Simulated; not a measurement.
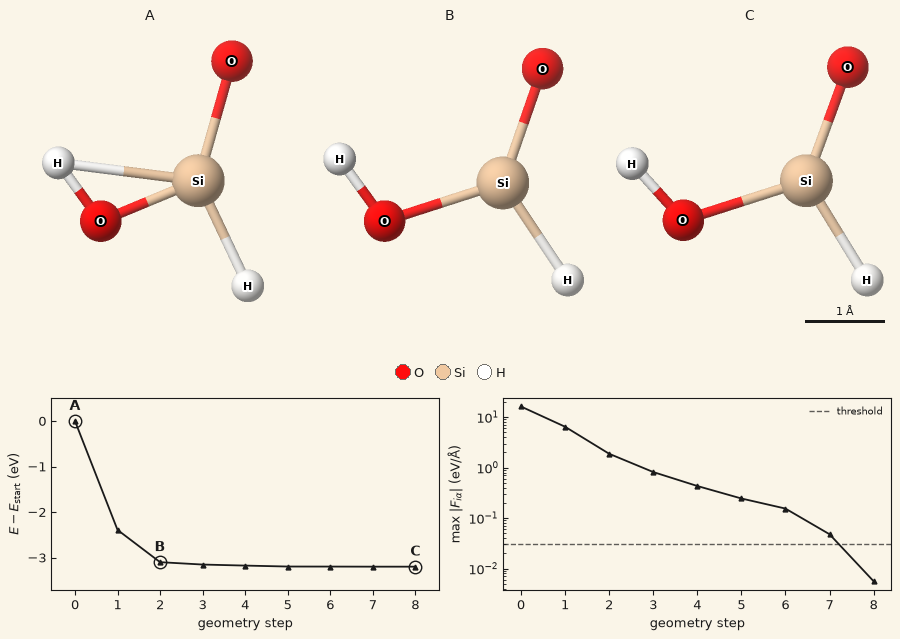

Frames of a relaxation of SiH$_{2}$O$_{2}$, marked on the history of the run. A ball-and-stick model, seen face on.

All numbers below come from RKS PBE-D4/def2-SVP. Settings: force threshold 0.03 eV/Å; at most 250 steps.

> What happens along the run?

An H atom moves most after the best rigid fit: 0.34 Å. Largest moves by element: H 0.34 Å, O 0.22 Å, Si 0.10 Å. Near-neighbour distances that change, for instance: H–Si 1.809 → 2.245 Å, O–Si 1.353 → 1.657 Å, H–O 0.922 → 0.977 Å, O–Si 1.587 → 1.546 Å. Bond angles that change, for instance: O–Si–H 92.9° → 103.9°, Si–O–H 103.7° → 114.5°, O–Si–H 138.9° → 128.3°. After 8 geometry steps the energy has fallen by 3.198 eV. Largest force component: 16 eV/Å at the start, 0.0056 eV/Å at the end. Cost: 6.5 s on 2 threads of Arm Neoverse V1, with other jobs on the host. From step 0 to 2: an H atom moves most (0.27 Å), energy −3.099 eV. From step 2 to 8: an H atom moves most (0.11 Å), energy −0.099 eV.

```
step  E − E(0), eV  largest force component, eV/Å
   0        0.0000                        16.2649
   1       -2.3901                         6.4651
   2       -3.0987                         1.8841
   3       -3.1508                         0.8184
   4       -3.1736                         0.4328
   5       -3.1945                         0.2448
   6       -3.1954                         0.1545
   7       -3.1974                         0.0479
   8       -3.1975                         0.0056
```
